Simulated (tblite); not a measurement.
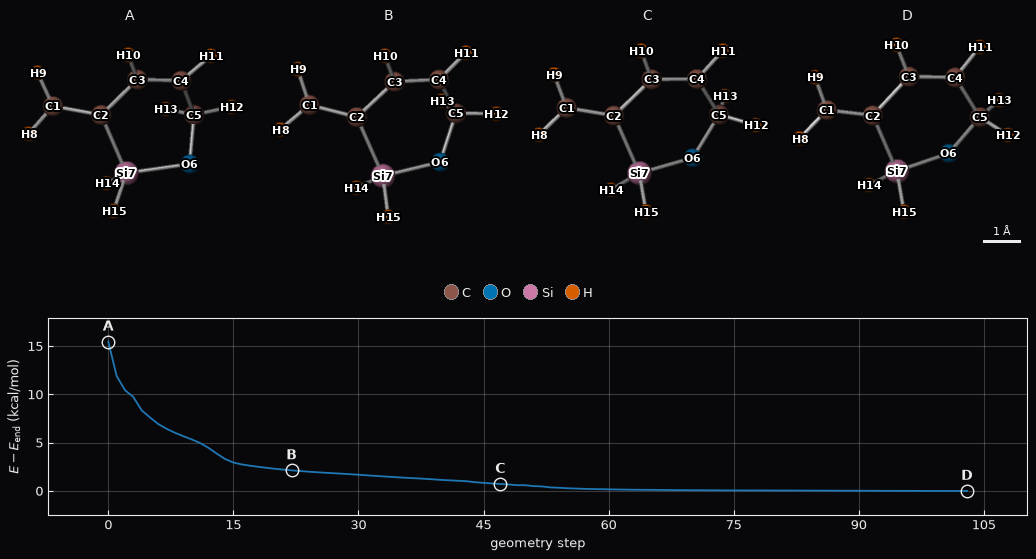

Frames of a relaxation of C₅H₈OSi, marked on the history of the run. A ball-and-stick model, seen from a free direction.

Level of theory: GFN2-xTB geometry optimisation, gas phase (tblite 0.8.0). 

What happens along the run?

Answer. The largest move after the best rigid fit is that of H13, 1.56 Å. Largest moves by element: H 1.56 Å, O 0.98 Å, C 0.40 Å, Si 0.31 Å. Near-neighbour distances that change, for instance: O6–Si7 1.738 → 1.625 Å, C5–H13 1.128 → 1.099 Å, C2–Si7 1.860 → 1.886 Å, Si7–H14 1.471 → 1.456 Å. Bond angles that change, for instance: C5–O6–Si7 103.6° → 125.6°, C2–C3–C4 115.9° → 125.4°, O6–Si7–H14 109.9° → 102.3°. Among other motions, torsion angles change about C5–O6 by about 105°, C4–C5 by about 75°, O6–Si7 by about 65°. After 103 geometry steps the energy has fallen by 15.5 kcal/mol. Cost: 0.64 s on 1 thread of Arm Neoverse V1, on a shared host. From step 0 to 22: H13 moves most (0.55 Å), energy −13.3 kcal/mol. From step 22 to 47: H13 moves most (0.65 Å), energy −1.41 kcal/mol. From step 47 to 103: H atoms move most (0.47 Å), energy −0.72 kcal/mol.
